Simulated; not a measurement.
```xyz
7

S    -2.5549   -0.0631    0.1758
Al   -0.0109   -0.1270   -1.4074
C     0.7861   -0.3447    0.4566
S     1.0831    1.2610    0.4150
H    -3.3266    0.3554   -0.8394
H    -2.3135    1.1906    0.5910
H     1.1098   -0.9164    1.3293
```

Geometry: PBE0-D4/def2-TZVP; at this geometry the atoms fall into two loosely joined parts.

All numbers below come from RKS PBE0-D4/def2-TZVPP.

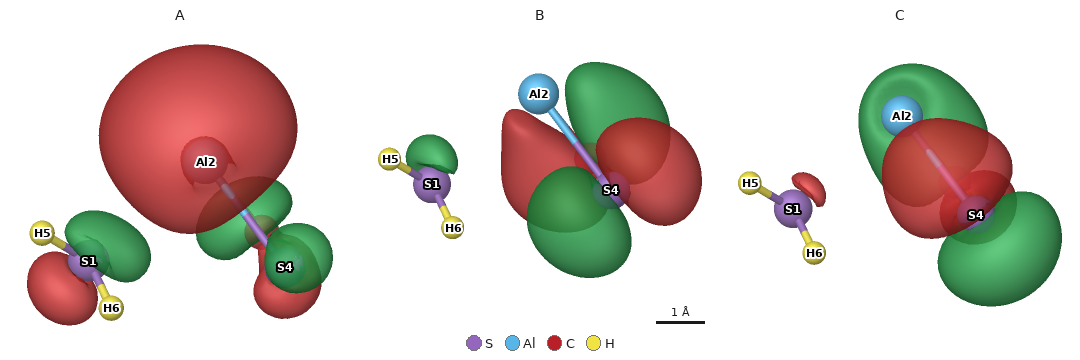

CH₃AlS₂. Three frontier orbitals at ±0.08 Å⁻³ᐟ² (green and red are the two phases), in no order.

### Order the three orbitals by energy and name them.

C is the HOMO−1 (−6.55 eV). It lies mainly on S4 (about 55 %), C3 (about 20 %) and Al2 (about 15 %). A is the HOMO (−5.53 eV). Its weight (Hirshfeld) is mainly on Al2 (about 75 %), C3 (about 10 %) and S1 (about 5 %). B is the LUMO (−2.60 eV). By Hirshfeld shares it lies mainly on C3 (about 40 %), S4 (about 40 %) and Al2 (about 10 %); π-antibonding (π*) across C3–S4.

### What is the HOMO–LUMO gap?

2.93 eV between the orbital energies.

Run time: the PBE0-D4/def2-TZVPP run behind this (7 atoms in its input) took 3.3 s of wall time on 2 threads of AMD EPYC 7B13. Launch command: `dft run in.yaml --threads 2 --pin off --events-out ev --progress --plain --max-ram 4352MiB`. The host was shared with other jobs. The program was a development build.
